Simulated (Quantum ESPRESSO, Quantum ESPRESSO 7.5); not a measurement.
# 1T-VS2, 1 layer: vacuum convergence

Aim: how far one choice must go before the vacuum level and the energy of 1T-VS2, 1 layer stand still, and what it costs.

Program: Quantum ESPRESSO 7.5. Level of theory: plane-wave DFT, PBE, SSSP efficiency pseudopotentials. Results are calculated unless marked as measured.

### Step 1. Set-up

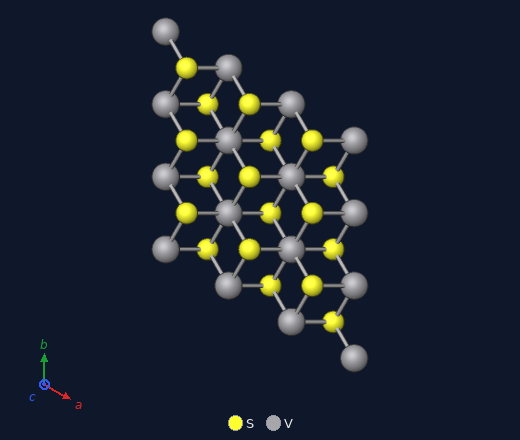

The starting structure, seen from above (sulfur yellow, vanadium grey). 3×3×1 cells are drawn. Some periodic images of atoms are drawn too.

The cell holds 3 atoms: 2 S and 1 V. Cell: a = 3.170 Å, b = 3.170 Å, c = 27.248 Å, α = 90.0°, β = 90.0°, γ = 120.0°. It derives from VS2. Vacuum lies along c.

### Step 2. Self-consistent run: 24 Å of vacuum

The first run is the reference of the series.

Contents of c0.in:

```
&control
  prefix = 'c0'
  outdir = './out'
  pseudo_dir = './pseudo'
  calculation = 'scf'
  tprnfor = .true.
/
&system
  ibrav = 0
  nat = 3
  ntyp = 2
  ecutwfc = 45
  ecutrho = 360
  occupations = 'smearing'
  smearing = 'fd'
  degauss = 0.004
  nspin = 2
  starting_magnetization(2) = 0.17
/
&electrons
  conv_thr = 1e-07
  mixing_beta = 0.4
  electron_maxstep = 120
  mixing_mode = 'local-TF'
/
ATOMIC_SPECIES
  S   32.0600  s_pbe_v1.4.uspp.F.UPF
  V   50.9415  v_pbe_v1.4.uspp.F.UPF
CELL_PARAMETERS angstrom
  3.17000000000000 0.00000000000000 0.00000000000000
  -1.58500000000000 2.74530052999667 0.00000000000000
  0.00000000000000 0.00000000000000 27.24849236826357
ATOMIC_POSITIONS crystal
  S   0.666666666667 0.333333333333 0.440391337540
  V   0.000000000000 0.000000000000 0.500000000000
  S   0.333333333333 0.666666666667 0.559608662460
K_POINTS automatic
  12 12 1 0 0 0
```

Run with:

```bash
> OMP_NUM_THREADS=1 mpirun -n 4 pw.x -nk 4 -in c0.in > c0.out
```

The program printed:

```text
Program PWSCF v.7.5 starts
[citation notice left out]

     Parallel version (MPI & OpenMP), running on       4 processor cores
     Number of MPI processes:                 4
     Threads/MPI process:                     1

     MPI processes distributed on     1 nodes
[...]
Current dimensions of program PWSCF are:
     Max number of different atomic species (ntypx) = 10
     Max number of k-points (npk) =  40000
     Max angular momentum in pseudopotentials (lmaxx) =  4
     Message from routine setup:
     using ibrav=0 with symmetry is DISCOURAGED, use correct ibrav instead

     K-points division:     npool     =       4
     Subspace diagonalization in iterative solution of the eigenvalue problem:
     a serial algorithm will be used

     G-vector sticks info
     --------------------
     sticks:   dense  smooth     PW     G-vecs:    dense   smooth      PW
     Sum         889     439    139               184451    65169   10939

     Using Slab Decomposition

     bravais-lattice index     =            0
     lattice parameter (alat)  =       5.9904  a.u.
     unit-cell volume          =    1600.2515 (a.u.)^3
     number of atoms/cell      =            3
     number of atomic types    =            2
     number of electrons       =        25.00
     number of Kohn-Sham states=           17
     kinetic-energy cutoff     =      45.0000  Ry
     charge density cutoff     =     360.0000  Ry
     scf convergence threshold =      1.0E-07
     mixing beta               =       0.4000
     number of iterations used =            8  local-TF  mixing
     Exchange-correlation=  SLA  PW   PBX  PBC
                           (   1   4   3   4   0   0   0)

     celldm(1)=   5.990432  celldm(2)=   0.000000  celldm(3)=   0.000000
     celldm(4)=   0.000000  celldm(5)=   0.000000  celldm(6)=   0.000000

     crystal axes: (cart. coord. in units of alat)
               a(1) = (   1.000000   0.000000   0.000000 )
               a(2) = (  -0.500000   0.866025   0.000000 )
               a(3) = (   0.000000   0.000000   8.595739 )

     reciprocal axes: (cart. coord. in units 2 pi/alat)
               b(1) = (  1.000000  0.577350 -0.000000 )
               b(2) = (  0.000000  1.154701  0.000000 )
               b(3) = (  0.000000 -0.000000  0.116337 )

     PseudoPot. # 1 for S  read from file:
     ./pseudo/s_pbe_v1.4.uspp.F.UPF
     Pseudo is Ultrasoft + core correction, Zval =  6.0
     Generated by new atomic code, or converted to UPF format
     Using radial grid of  907 points,  6 beta functions with:
                l(1) =   0
                l(2) =   0
                l(3) =   1
                l(4) =   1
                l(5) =   2
                l(6) =   2
     Q(r) pseudized with  8 coefficients,  rinner =    1.300   1.300   1.300
                                                       1.300   1.300

     PseudoPot. # 2 for V  read from file:
     ./pseudo/v_pbe_v1.4.uspp.F.UPF
     Pseudo is Ultrasoft + core correction, Zval = 13.0
     Generated by new atomic code, or converted to UPF format
     Using radial grid of  853 points,  6 beta functions with:
                l(1) =   0
                l(2) =   0
                l(3) =   1
                l(4) =   1
                l(5) =   2
                l(6) =   2
     Q(r) pseudized with  8 coefficients,  rinner =    1.100   1.100   1.100
                                                       1.100   1.100

     atomic species   valence    mass     pseudopotential
     S                 6.00    32.06000     S ( 1.00)
     V                13.00    50.94150     V ( 1.00)

     Starting magnetic structure
     atomic species   magnetization
     S               0.000
     V               0.170

     12 Sym. Ops., with inversion, found

   Cartesian axes

     site n.     atom                  positions (alat units)
         1        S      tau(   1) = (   0.5000000   0.2886751   3.7854890  )
         2        V      tau(   2) = (   0.0000000   0.0000000   4.2978695  )
         3        S      tau(   3) = (  -0.0000000   0.5773503   4.8102500  )

     number of k points=    19  Fermi-Dirac smearing, width (Ry)=  0.0040
                       cart. coord. in units 2pi/alat
        k(    1) = (   0.0000000   0.0000000   0.0000000), wk =   0.0069444
        k(    2) = (   0.0000000   0.0962250   0.0000000), wk =   0.0416667
        k(    3) = (   0.0000000   0.1924501   0.0000000), wk =   0.0416667
        k(    4) = (   0.0000000   0.2886751   0.0000000), wk =   0.0416667
        k(    5) = (   0.0000000   0.3849002   0.0000000), wk =   0.0416667
        k(    6) = (   0.0000000   0.4811252   0.0000000), wk =   0.0416667
        k(    7) = (   0.0000000  -0.5773503   0.0000000), wk =   0.0208333
        k(    8) = (   0.0833333   0.1443376   0.0000000), wk =   0.0416667
        k(    9) = (   0.0833333   0.2405626   0.0000000), wk =   0.0833333
        k(   10) = (   0.0833333   0.3367877   0.0000000), wk =   0.0833333
[...]
k(   19) = (   0.3333333   0.5773503   0.0000000), wk =   0.0138889

     Dense  grid:   184451 G-vectors     FFT dimensions: (  40,  40, 320)

     Smooth grid:    65169 G-vectors     FFT dimensions: (  25,  25, 225)

     Estimated max dynamical RAM per process >     362.64 MB

     Estimated total dynamical RAM >       1.15 GB
     Generating pointlists ...
     new r_m :   0.3184 (alat units)  1.9075 (a.u.) for type    1
     new r_m :   0.3184 (alat units)  1.9075 (a.u.) for type    2

     Initial potential from superposition of free atoms

     starting charge      24.9987, renormalised to      25.0000

     negative rho (up, down):  6.057E-04 4.261E-04
     Starting wfcs are   18 randomized atomic wfcs

     total cpu time spent up to now is        1.8 secs

     per-process dynamical memory:   149.1 Mb

     Self-consistent Calculation

     iteration #  1     ecut=    45.00 Ry     beta= 0.40
     Davidson diagonalization with overlap
     ethr =  1.00E-02,  avg # of iterations =  2.0

     Threshold (ethr) on eigenvalues was too large:
     Diagonalizing with lowered threshold

     Davidson diagonalization with overlap
     ethr =  4.60E-04,  avg # of iterations =  2.1

     negative rho (up, down):  3.686E-04 4.334E-04

     total cpu time spent up to now is        6.8 secs

     total energy              =    -193.43676489 Ry
     estimated scf accuracy    <       0.13852387 Ry

     total magnetization       =     0.91 Bohr mag/cell
     absolute magnetization    =     1.47 Bohr mag/cell

[...]
absolute magnetization    =     0.87 Bohr mag/cell

     iteration #  7     ecut=    45.00 Ry     beta= 0.40
[...]
negative rho (up, down):  3.029E-04 5.188E-04

[...]
total energy              =    -193.44005859 Ry
     estimated scf accuracy    <       0.00147646 Ry

     total magnetization       =     0.57 Bohr mag/cell
     absolute magnetization    =     0.80 Bohr mag/cell

     iteration #  8     ecut=    45.00 Ry     beta= 0.40
[...]
negative rho (up, down):  1.170E-03 1.458E-03

[...]
total energy              =    -193.44025383 Ry
     estimated scf accuracy    <       0.00066259 Ry

     total magnetization       =     0.49 Bohr mag/cell
     absolute magnetization    =     0.70 Bohr mag/cell

     iteration #  9     ecut=    45.00 Ry     beta= 0.40
[...]
negative rho (up, down):  3.211E-03 3.407E-03

[...]
total energy              =    -193.44018740 Ry
     estimated scf accuracy    <       0.00036752 Ry

     total magnetization       =     0.46 Bohr mag/cell
     absolute magnetization    =     0.66 Bohr mag/cell

     iteration # 10     ecut=    45.00 Ry     beta= 0.40
[...]
negative rho (up, down):  3.250E-03 3.404E-03

[...]
total energy              =    -193.44027208 Ry
     estimated scf accuracy    <       0.00024127 Ry

     total magnetization       =     0.40 Bohr mag/cell
     absolute magnetization    =     0.59 Bohr mag/cell

     iteration # 11     ecut=    45.00 Ry     beta= 0.40
[...]
negative rho (up, down):  1.813E-03 1.947E-03

[...]
total energy              =    -193.44012814 Ry
     estimated scf accuracy    <       0.00014199 Ry

     total magnetization       =     0.39 Bohr mag/cell
     absolute magnetization    =     0.57 Bohr mag/cell

     iteration # 12     ecut=    45.00 Ry     beta= 0.40
[...]
negative rho (up, down):  8.709E-04 1.024E-03

[...]
total energy              =    -193.44018786 Ry
     estimated scf accuracy    <       0.00008948 Ry

     total magnetization       =     0.36 Bohr mag/cell
     absolute magnetization    =     0.52 Bohr mag/cell

     iteration # 13     ecut=    45.00 Ry     beta= 0.40
[...]
negative rho (up, down):  7.205E-04 8.797E-04

[...]
total energy              =    -193.44021899 Ry
     estimated scf accuracy    <       0.00000314 Ry

     total magnetization       =     0.38 Bohr mag/cell
     absolute magnetization    =     0.54 Bohr mag/cell

     iteration # 14     ecut=    45.00 Ry     beta= 0.40
[...]
negative rho (up, down):  6.122E-04 7.705E-04

[...]
total energy              =    -193.44021721 Ry
     estimated scf accuracy    <       0.00001081 Ry

     total magnetization       =     0.38 Bohr mag/cell
     absolute magnetization    =     0.56 Bohr mag/cell

     iteration # 15     ecut=    45.00 Ry     beta= 0.40
[...]
negative rho (up, down):  5.490E-04 7.144E-04

[...]
total energy              =    -193.44022285 Ry
     estimated scf accuracy    <       0.00000333 Ry

     total magnetization       =     0.38 Bohr mag/cell
     absolute magnetization    =     0.55 Bohr mag/cell

     iteration # 16     ecut=    45.00 Ry     beta= 0.40
[...]
negative rho (up, down):  5.502E-04 7.193E-04

[...]
total energy              =    -193.44022745 Ry
     estimated scf accuracy    <       0.00000101 Ry

     total magnetization       =     0.39 Bohr mag/cell
     absolute magnetization    =     0.57 Bohr mag/cell

     iteration # 17     ecut=    45.00 Ry     beta= 0.40
[...]
negative rho (up, down):  5.427E-04 7.211E-04

[...]
total energy              =    -193.44022314 Ry
     estimated scf accuracy    <       0.00000163 Ry

     total magnetization       =     0.40 Bohr mag/cell
     absolute magnetization    =     0.58 Bohr mag/cell

     iteration # 18     ecut=    45.00 Ry     beta= 0.40
[...]
negative rho (up, down):  5.458E-04 7.375E-04

[...]
total energy              =    -193.44021402 Ry
     estimated scf accuracy    <       0.00000047 Ry

     total magnetization       =     0.42 Bohr mag/cell
     absolute magnetization    =     0.60 Bohr mag/cell

     iteration # 19     ecut=    45.00 Ry     beta= 0.40
[...]
negative rho (up, down):  5.500E-04 7.412E-04

     Magnetic moment per site  (integrated on atomic sphere of radius R)
     atom   1 (R=0.318)  charge=  4.1458  magn= -0.0366
     atom   2 (R=0.318)  charge= 10.7907  magn=  0.4496
     atom   3 (R=0.318)  charge=  4.1458  magn= -0.0366

[...]
End of self-consistent calculation

 ------ SPIN UP ------------

          k = 0.0000 0.0000 0.0000 (  8149 PWs)   bands (ev):

   -67.3450 -41.1292 -41.1292 -41.1026 -16.3160 -15.4930  -7.5921  -4.7230
    -4.3627  -4.3627  -2.6792  -2.4513  -2.4513  -1.5575  -1.5575   0.5784
     0.5784

          k = 0.0000 0.0962 0.0000 (  8187 PWs)   bands (ev):

   -67.3440 -41.1382 -41.1313 -41.1010 -16.2174 -15.4276  -7.4768  -5.0672
    -4.3359  -4.1417  -2.9343  -2.6628  -2.6092  -1.6256  -1.4237   0.2464
     0.5141

          k = 0.0000 0.1925 0.0000 (  8219 PWs)   bands (ev):

   -67.3413 -41.1629 -41.1372 -41.0965 -15.9322 -15.2400  -7.1473  -5.5875
    -4.2961  -4.1775  -3.8527  -3.0036  -2.6988  -1.6354  -1.2889  -0.2445
     0.4044

          k = 0.0000 0.2887 0.0000 (  8211 PWs)   bands (ev):

   -67.3377 -41.1964 -41.1452 -41.0905 -15.4964 -14.9586  -6.6736  -6.1188
    -5.3885  -4.3502  -4.1436  -3.1902  -2.9224  -1.5555  -1.3086  -0.2483
     0.3591

          k = 0.0000 0.3849 0.0000 (  8173 PWs)   bands (ev):

   -67.3340 -41.2298 -41.1531 -41.0844 -14.9876 -14.6357  -6.8574  -6.4884
    -6.0383  -4.5315  -4.5163  -3.1876  -3.1588  -1.3925  -1.3564   0.1466
     0.3679

          k = 0.0000 0.4811 0.0000 (  8137 PWs)   bands (ev):

   -67.3313 -41.2541 -41.1590 -41.0799 -14.5610 -14.3436  -7.6973  -6.9178
    -5.7443  -4.7199  -4.6711  -3.3110  -3.1366  -1.4414  -1.1375   0.3838
     0.5817

[...]
the Fermi energy is    -2.3202 ev

!    total energy              =    -193.44023884 Ry
     estimated scf accuracy    <       0.00000006 Ry
     smearing contrib. (-TS)   =      -0.00152002 Ry
     internal energy E=F+TS    =    -193.43871883 Ry

     The total energy is F=E-TS. E is the sum of the following terms:
     one-electron contribution =   -1613.16808021 Ry
     hartree contribution      =     805.49939247 Ry
     xc contribution           =     -36.33364394 Ry
     ewald contribution        =     650.56361285 Ry

     total magnetization       =     0.45 Bohr mag/cell
     absolute magnetization    =     0.65 Bohr mag/cell

     convergence has been achieved in  19 iterations

     negative rho (up, down):  5.500E-04 7.412E-04

     Forces acting on atoms (cartesian axes, Ry/au):

     atom    1 type  1   force =     0.00000000    0.00000000    0.07306909
     atom    2 type  2   force =     0.00000000    0.00000000    0.00000000
     atom    3 type  1   force =     0.00000000    0.00000000   -0.07306909

     Total force =     0.103335     Total SCF correction =     0.000404

[...]
=------------------------------------------------------------------------------=
   JOB DONE.
=------------------------------------------------------------------------------=
```

It took 63 s on 4 MPI ranks of Arm Neoverse V2, shared host; peak memory 1.2 GiB; 4.2 min of CPU time.

This step gave:

| Quantity | Value |
| --- | --- |
| free energy | -2631.8885 eV |
| energy at zero smearing | -2631.8782 eV |
| Fermi energy | -2.320 eV |
| magnetization | 0.45 μB |
| absolute magnetization | 0.65 μB |
| site moments | -0.0366, 0.4496, -0.0366 μB |

The program's own clock; routines nest. Time by routine:

```csv
routine,wall time (s),calls
PWSCF,62.2,1
electrons,59.43,1
c_bands,26.29,20
cegterg,23.57,200
h_psi,18.34,656
fftw,16.29,20328
vloc_psi,15.16,656
sum_band,13.8,20
v_of_rho,7.31,20
mix_rho,6.28,20
newd,5.89,20
fft,3.58,515
ffts,2.98,2216
calbec,2.23,896
```

The run needed 19 iterations to bring the estimated error under 1e-07 Ry; the largest force on any atom, held or free, is 1.88 eV/Å, so this geometry is far from relaxed and its levels are not those of the real material. The cell keeps a moment of 0.5 μB.

### Step 3. Potential by pp.x

plot_num = 11 writes the bare and Hartree potential. It leaves out exchange and correlation, which fade slowly, so it flattens close to the surface.

Contents of c0.pot.in:

```
&inputpp
  prefix = 'c0'
  outdir = './out'
  filplot = 'c0.pot.dat'
  plot_num = 11
/
```

Run with:

```bash
> OMP_NUM_THREADS=1 mpirun -n 4 pp.x -in c0.pot.in > c0.pot.out
```

The program printed:

```text
[banner, memory and clock lines left out]
Program POST-PROC v.7.5 starts

          URL

     ./out/c0.save/

     IMPORTANT: XC functional enforced from input :
     Exchange-correlation= PBE
                           (   1   4   3   4   0   0   0)
     Any further DFT definition will be discarded
     Please, verify this is what you really want

     negative rho (up, down):  5.500E-04 7.412E-04

     Calling punch_plot, plot_num =  11
     Writing data to file  c0.pot.dat
     Message from routine chdens:
     namelist plot not found or invalid, exiting
```

It took 1.3 s on 4 MPI ranks; peak memory 0.18 GiB.

This step gave:

- potential in the middle of the vacuum, over the Fermi level: 5.519 eV

Electrostatic potential energy of an electron; zero at the Fermi level. Potential energy, planar mean against z:

```csv
z (Å),"potential energy, planar mean (eV)"
0.0,5.52
2.5,5.52
5.0,5.52
7.5,5.52
10.0,5.43
12.5,-6.38
15.0,-11.2
17.5,5.48
20.0,5.52
22.5,5.52
25.0,5.52
```

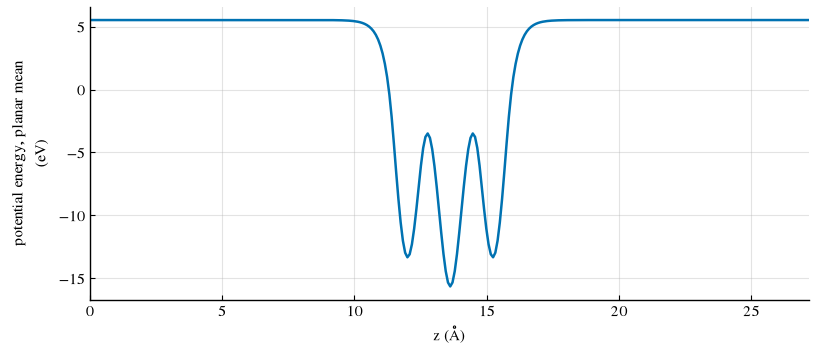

Potential energy, planar mean against z.

Inside the slab this potential holds the local part of the pseudopotentials, which can be repulsive at the nuclei; only its value in the vacuum has a meaning of its own.

[end of part 1 of 3]

[Logs are printed without paths, hosts, clocks, repeated set-up lines and the standing remarks that a program may print on its own settings, such as how far it seeks lower states.]

[Hosts, paths, dates, database ids (printed as entryN), source tags and the programs' standing remarks are cut or masked in the printed files.]

[Maps of the electrostatic potential energy from the unnamed code leave out the sawtooth potential of an applied field or a dipole correction, so their vacuum need not be flat; planar profiles and work functions include it.]
